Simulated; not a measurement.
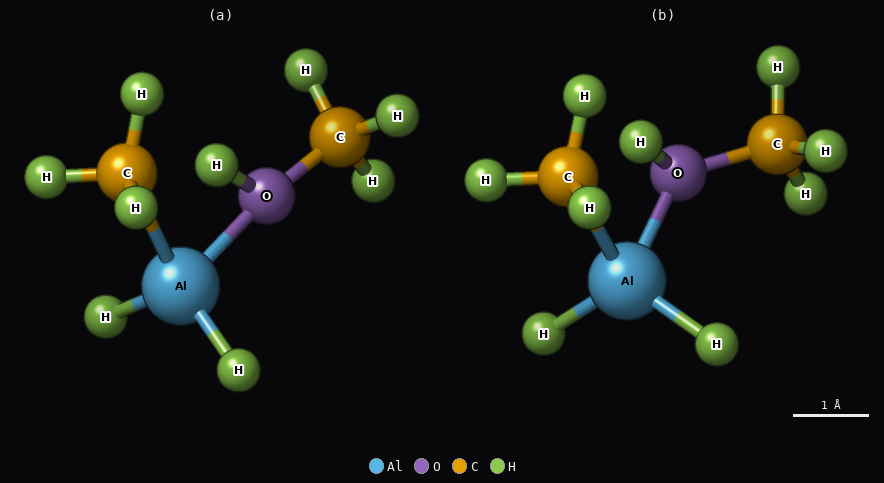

The structure of C₂H₉AlO before (left) and after (right) a constrained relaxation, at one scale.

A ball-and-stick model, seen from a free direction.

The reaction that was planned forms Al1–C7, O2–H6 and breaks Al1–O2, H6–C7 (atoms numbered from 1 in input order).

Theory: RKS PBE0-D4/def2-SVP. Set-up: held fixed: the distance between atoms 1 (Al) and 7 (C), the distance between atoms 2 (O) and 6 (H), the distance between atoms 1 (Al) and 2 (O), the distance between atoms 6 (H) and 7 (C), counting from 1; force threshold 0.04 eV/Å; at most 150 steps.

> What changed between the two?

The largest move after the best rigid fit is that of an H atom, 0.64 Å. Largest moves by element: H 0.64 Å, O 0.57 Å, C 0.14 Å, Al 0.13 Å. Some distances before and after: Al–H 1.558 → 1.602 Å, C–H 1.097 → 1.112 Å, C–O 1.411 → 1.415 Å. Among the angles between lasting bonds that change: Al–O–C 171.1° → 132.5°, Al–O–H 67.0° → 76.5°, Al–C–H 135.9° → 128.6°. Over 14 accepted moves (15 points after the start) the energy falls by 29.0 kJ/mol. The largest force component left free by the constraints goes from 1.1 to 0.037 eV/Å. The line search rejected the trial step at point 7 of the run, counted from 0. The forces were under the threshold at step 6 (counted from 0), but the run went on from there.

Timing: a run of the PBE0-D4/def2-SVP calculation behind this (13 atoms in its input) took 38 s of wall time on 4 threads of Arm Neoverse N1. Command: `dft run in.yaml --threads 4 --pin off --events-out ev --progress --plain --max-ram 9574MiB`. The host was shared, so the time is rough. The program was a development build.
